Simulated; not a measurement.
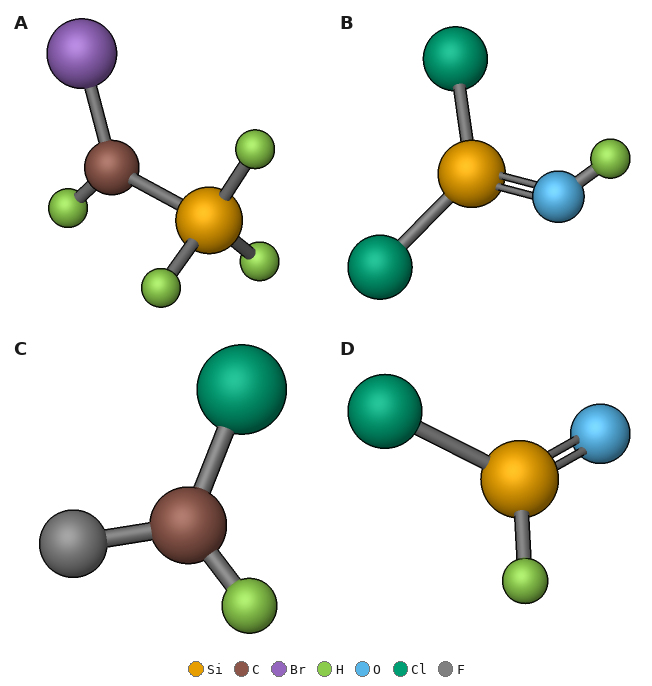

```sh
dft run in.yaml --threads 2 --pin off --events-out ev --progress --plain --max-ram 4352MiB
```

```yaml
crystal:
  periodic: [false, false, false]
  atoms:
    - {symbol: O, position_ang: [-0.523369, 0.781217, 0.761900]}
    - {symbol: Si, position_ang: [0.014365, -0.209104, -0.324562]}
    - {symbol: Cl, position_ang: [1.728330, -1.120563, -0.155122]}
    - {symbol: Cl, position_ang: [-1.125721, -0.488547, -1.870318]}
    - {symbol: H, position_ang: [-0.093605, 1.036997, 1.588103]}
basis:
  gaussian: {orbitals: def2-TZVPP}
total_charge: 1
hamiltonian: {xc: pbe, dispersion: d4}
```

**Which panel shows the molecule in this file?**

B. The file holds Cl2HOSi(+), `[OH+]=[Si](Cl)Cl`.

Run times: 4 timed runs behind this (inputs of 4 to 7 atoms) took 1.5 to 22 s of wall time each, on 2 threads of Arm Neoverse V1 or Arm Neoverse V2. The hosts were shared, and the program was a development build.
